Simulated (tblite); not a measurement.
## Frequency calculation, with input and output: C6H13BO2Si

- system: C6H13BO2Si
- method: GFN2-xTB harmonic vibrations, gas phase (tblite 0.8.0)

It belongs to a series of runs on one base structure; here: H on Si replaced by CH3.

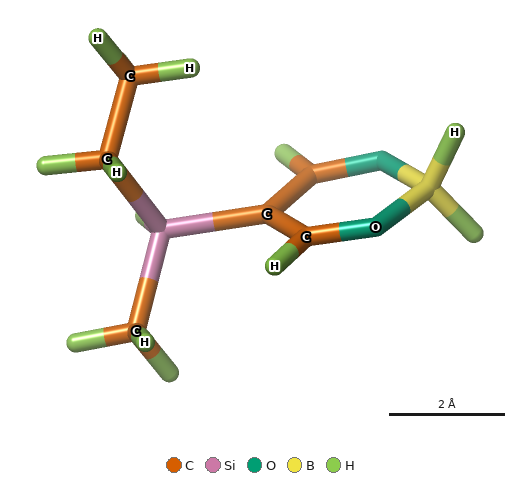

Fig. 1: The structure (stick view, seen at a tilt).

**The input**
```
{"job": {"kind": "ir", "xc": "GFN2-xTB", "basis": "xTB"}, "charge": 0, "multiplicity": 1}
C     -2.230807     1.388650     0.835812
C     -2.170538    -0.128124     0.679297
Si    -0.931348    -0.686292    -0.663093
C     -0.826963    -2.583688    -0.699520
C      0.756759     0.047315    -0.269393
C      1.566475    -0.431184     0.760740
O      2.693770     0.018935     1.097145
B      3.340806     1.199277     0.350747
O      2.373923     1.717284    -0.731833
C      1.269512     1.152474    -0.948181
H     -2.937905     1.673065     1.612899
H     -2.542330     1.857295    -0.094530
H     -1.253732     1.785497     1.103065
H     -1.901241    -0.570860     1.640829
H     -3.167967    -0.500063     0.441804
H     -1.334796    -0.167059    -1.981435
H     -0.072715    -2.924003    -1.401790
H     -1.774825    -3.017503    -1.001050
H     -0.577638    -2.993603     0.274771
H      1.213740    -1.275044     1.358639
H      4.315998     0.792747    -0.196144
H      3.515954     2.075142     1.134625
H      0.671118     1.596726    -1.747451
```

The first line tells a small driver script what to run in tblite; the rest is the geometry in Å.

Machine: 1 CPU thread, shared host.

Launch command:
```bash
OMP_NUM_THREADS=1 python <driver script> task.json out
```

**What the program printed**
```
mode    cm-1     km/mol
  1     -18.0      0.04
  2      41.9      3.54
  3      55.0      5.09
  4      81.7      0.14
  5     107.4      0.19
  6     121.0      2.54
  7     137.5      1.61
  8     216.1      0.29
  9     224.4      2.05
 10     256.5      0.05
 11     270.9      3.75
 12     307.0      4.13
 13     363.2     10.33
 14     470.9     11.03
 15     530.4     13.48
 16     537.0      0.37
 17     578.2     49.98
 18     616.4    100.97
 19     641.9     51.56
 20     684.7     47.73
 21     707.9     39.29
 22     730.8     62.35
 23     764.7    103.50
 24     822.1    132.79
 25     830.0    159.45
 26     844.1     71.06
 27     907.4     63.27
 28     935.4      0.04
 29     956.7      0.98
 30     973.0      0.29
 31     979.1     22.89
 32    1019.1      7.76
 33    1043.7     15.36
 34    1074.8     12.41
 35    1185.6     17.95
 36    1213.0    111.64
 37    1238.6      3.99
 38    1287.0      6.20
 39    1318.9     19.59
 40    1356.9     20.84
 41    1357.6     20.28
 42    1373.3     22.89
 43    1419.3      1.02
 44    1442.2    781.78
 45    1478.5      1.09
 46    1482.3      1.21
 47    1487.0      0.61
 48    1510.2      3.44
 49    1511.6      2.95
 50    1633.9    869.41
 51    2178.5    302.82
 52    2472.6    208.16
 53    2487.2    212.38
 54    2937.1     50.28
 55    2940.0     23.38
 56    2963.2     36.79
 57    2987.3     27.83
 58    3019.6     49.66
 59    3028.3     46.75
 60    3037.8     14.85
 61    3039.2     42.23
 62    3049.1     23.97
 63    3052.9     20.93
```

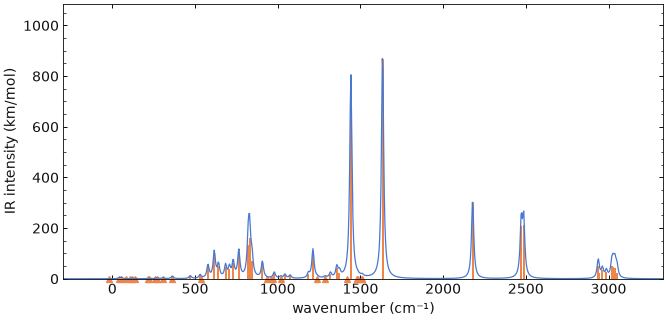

Fig. 2: Harmonic infrared spectrum, unscaled: sticks (degenerate modes added up, dark ones marked on the axis) with a Lorentzian envelope of 16 cm⁻¹ full width, scaled to the tallest stick; imaginary modes are drawn at negative wavenumbers. 63 modes from 18i to 3053 cm⁻¹, 1 imaginary beyond 8i (18i cm⁻¹): not a clean minimum; so soft a mode can be a shallow saddle, an incomplete relaxation or noise of the force constants. The strongest line is at 1634 cm⁻¹ (869 km/mol).

**Results in brief**

| quantity | value |
| --- | --- |
| outcome | converged |
| total energy | −832.4008 eV |
| zero-point energy | 111.9630 kcal/mol |
| wall time | 4.4 s |
| peak memory | 0.18 GiB |

Hardware: one thread of Intel Xeon at 2.5 GHz. The machine was shared with other jobs.
